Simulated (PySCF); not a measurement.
# Run report: In⁻, atomic calculation

In⁻, configuration 1s2 2s2 2p6 3s2 3p6 3d10 4s2 4p6 4d10 5s2 5p2, multiplicity 3. Computed at this level: unrestricted HSE06, x2c-QZVPPall plus 1 even-tempered diffuse shell per l, spin-free X2C-1e, Gaussian nucleus (PySCF).

Results in brief:

| quantity | value |
| --- | --- |
| outcome | converged; a filled orbital lies above zero |
| total energy | −5880.6122 hartree |
| ⟨S²⟩ | 2.003 |
| ⟨L²⟩ | 2.01 |
| SCF iterations | 8 |
| hardware | 1 CPU thread, shared host |
| CPU time | 26 s (integrals apart) |

Notes:

The highest filled orbital (5p, 1.05 eV) lies above zero. That is common for anions, where the functional's self-interaction leaves the outer electrons unbound; only the finite basis holds them, so such levels depend on it.

The input:
```python
from pyscf import gto, scf, dft, mp, cc
import basis_set_exchange as bse
mol = gto.M(atom="In 0 0 0", charge=-1, spin=2, symmetry="D2h",
            basis=gto.basis.parse(bse.get_basis("x2c-QZVPPall", elements=["In"], fmt="nwchem", augment_diffuse=1)),
            nucmod="G")
mf = dft.UKS(mol, xc="HSE06").sfx2c1e()
mf.irrep_nelec = {'Ag': (9, 9), 'B1g': (2, 2), 'B2g': (2, 2), 'B3g': (2, 2), 'B1u': (4, 3), 'B2u': (4, 3), 'B3u': (3, 3)}
mf.kernel()
```

The script is an equivalent of what the driver set up; the driver started from orbitals of its own, so the log can be shorter than this script's would be, and it computed the properties (radii, ⟨L²⟩, response) afterwards. It held the occupations shell by shell, which the script's counts by irreducible representation don't always enforce.

Output (extracts):
```
damping factor = 0
level_shift factor = 0
DIIS = <class 'pyscf.scf.diis.CDIIS'>
diis_start_cycle = 1
diis_space = 10
diis_damp = 0
SCF conv_tol = 1e-09
SCF conv_tol_grad = None
number electrons alpha = 26  beta = 24
XC functionals = HSE06
    J. Heyd, G. E. Scuseria, and M. Ernzerhof.,  J. Chem. Phys. 118, 8207 (2003)
    J. Heyd, G. E. Scuseria, and M. Ernzerhof.,  J. Chem. Phys. 124, 219906 (2006)
    A. V. Krukau, O. A. Vydrov, A. F. Izmaylov, and G. E. Scuseria.,  J. Chem. Phys. 125, 224106 (2006)
cycle= 1 E= -5880.61187542425  delta_E= -0.0187  |g|= 0.0296  |ddm|= 0.321
cycle= 2 E= -5880.6117970848  delta_E= 7.83e-05  |g|= 0.0163  |ddm|= 0.158
cycle= 3 E= -5880.61208810593  delta_E= -0.000291  |g|= 0.0145  |ddm|= 0.123
cycle= 4 E= -5880.61224564778  delta_E= -0.000158  |g|= 0.00187  |ddm|= 0.0369
cycle= 5 E= -5880.61224698519  delta_E= -1.34e-06  |g|= 0.000282  |ddm|= 0.00474
cycle= 6 E= -5880.61224715508  delta_E= -1.7e-07  |g|= 2.57e-05  |ddm|= 0.00214
cycle= 7 E= -5880.61224715672  delta_E= -1.64e-09  |g|= 5.23e-06  |ddm|= 0.000188
cycle= 8 E= -5880.61224715678  delta_E= -6.55e-11  |g|= 3.81e-07  |ddm|= 3.54e-05
converged SCF energy = -5880.61224715678  <S^2> = 2.0026437  2S+1 = 3.001762
```

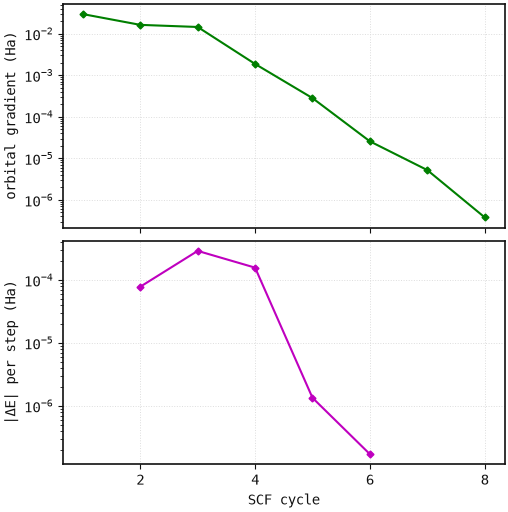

*Convergence: orbital gradient and change of the energy from step to step (the smallest changes aren't drawn) against the SCF cycle.*

The residual falls at every step. It goes from 0.030 to 3.8×10⁻⁷ in 8 steps.

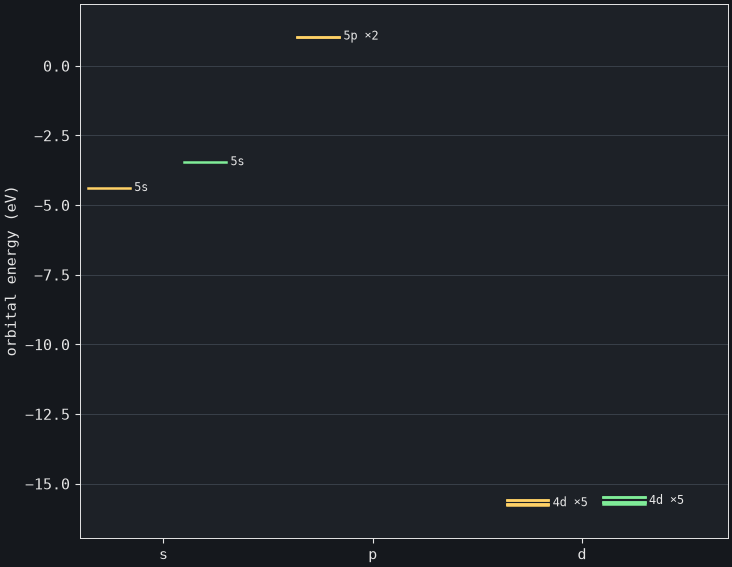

*Orbital energies of the mean field, from the top down to −15.8 eV, by angular momentum, α spin at the left of each column and β at the right; ×n counts the orbitals under one label.*

The highest filled orbital is 5p α at 1.05 eV, the lowest empty one p α at 1.60 eV. A filled level above zero isn't a property of the atom (see the remarks).
